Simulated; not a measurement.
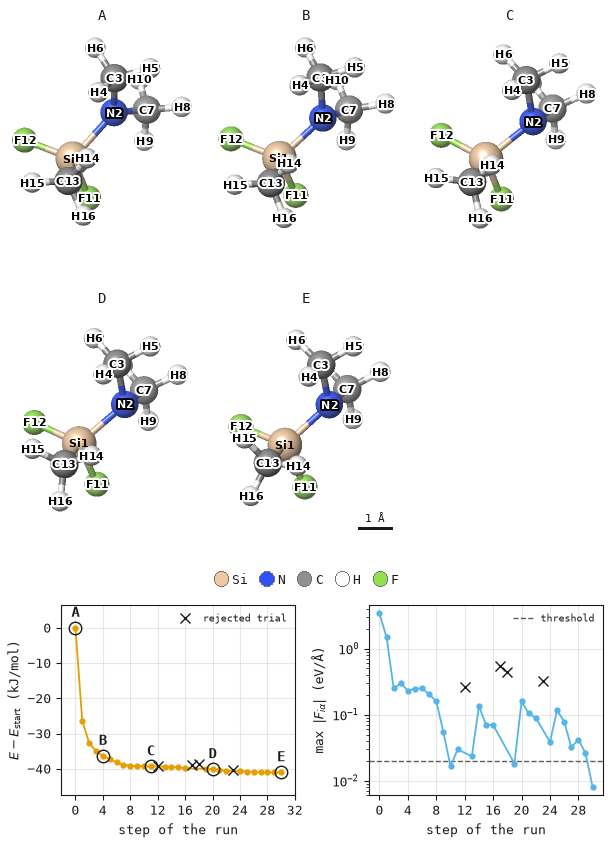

Frames of a relaxation of C3H9F2NSi, marked on the history of the run. Style: ball-and-stick. Shown from a free direction.

The run prepares the start of a later molecular dynamics calculation, from a guessed geometry.

Method: RKS r2SCAN-D4/STO-3G. (no spin polarisation; force threshold 0.02 eV/Å; at most 40 steps)

> What happens along the run?

The largest move after the best rigid fit is that of H16, 1.08 Å. By element the largest moves are H 1.08 Å, F 0.50 Å, N 0.47 Å, Si 0.26 Å, C 0.15 Å. Some distances before and after: Si1–N2 1.820 → 1.771 Å, Si1–F11 1.590 → 1.630 Å, N2–C7 1.470 → 1.495 Å, N2–C3 1.470 → 1.493 Å. Bond angles that change, for instance: C3–N2–C7 120.0° → 110.0°, Si1–N2–C7 120.0° → 114.4°, N2–C3–H6 109.5° → 114.0°. Among other motions, groups turn about Si1–C13 by about 50°. After 26 accepted moves (30 points after the start) the energy has fallen by 41.0 kJ/mol. Largest force component: 3.4 eV/Å at the start, 0.0081 eV/Å at the end. The line search rejected the trial steps at points 12, 17, 18, 23 of the run, counted from 0. The forces were under the threshold at step 10 (counted from 0), but the run went on from there. From step 0 to 4: N and H atoms move most (0.27 Å), energy −36.3 kJ/mol. From step 4 to 11: H8 moves most (0.33 Å), energy −2.99 kJ/mol. From step 11 to 20: H15 moves most (0.40 Å), energy −0.80 kJ/mol. From step 20 to 30: H16 moves most (0.40 Å), energy −0.87 kJ/mol.

Limits of the set-up: STO-3G is a minimal basis, so the numbers are rough.

The r2SCAN-D4/STO-3G relaxation behind this (16 atoms in its input) took 3.6 min of wall time on one thread of Arm Neoverse V2, with a peak memory of 0.18 GiB. The command was `dft run input.yaml --threads 1 --pin off --max-ram 2048MiB --backend cpu --events-out ev --progress --plain --runs-dir out`. The host was shared with other jobs. The program was a development build.
